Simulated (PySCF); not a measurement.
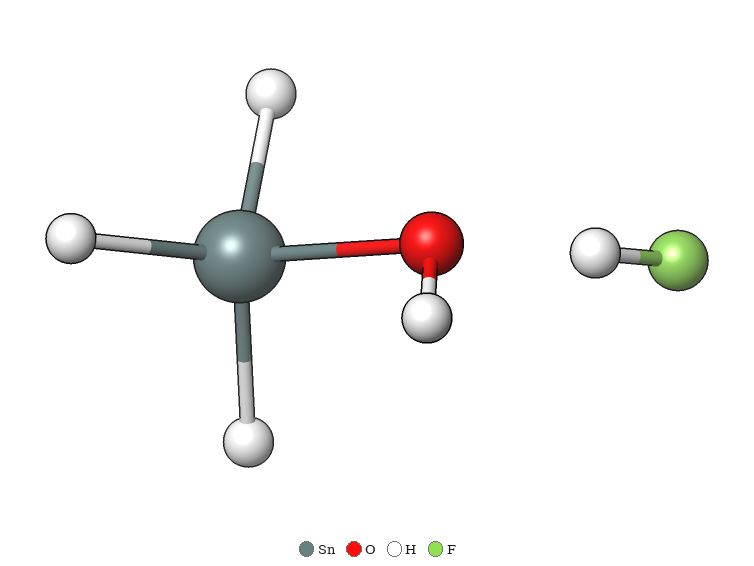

Every bond is drawn as one stick, whatever its order.

The geometry was computed by an optimisation with PBE0-D4/def2-TZVP. No frequency run is at hand to confirm it as a minimum.

> Which formula does it have?

FH5OSn, 8 atoms: 1 fluorine, 5 hydrogen, 1 oxygen and 1 tin. Judged by distances it falls into 2 fragments: H4OSn, HF.

> How many atoms are distinct by symmetry?

8: 1 Sn, 1 O, 1 H, 1 H, 1 H, 1 H, 1 F, 1 H.

> Give the symmetry (Schoenflies symbol).

C1.

> How many bonds of each kind are drawn?

3 Sn–H, 1 O–Sn, 1 O–H, 1 F–H. Sticks follow a distance rule.

Cost: the PBE0-D4/def2-TZVP run behind this (8 atoms in its input) took 2.1 min on 4 threads of Arm Neoverse V2. The host was shared with other jobs, which can slow a run.
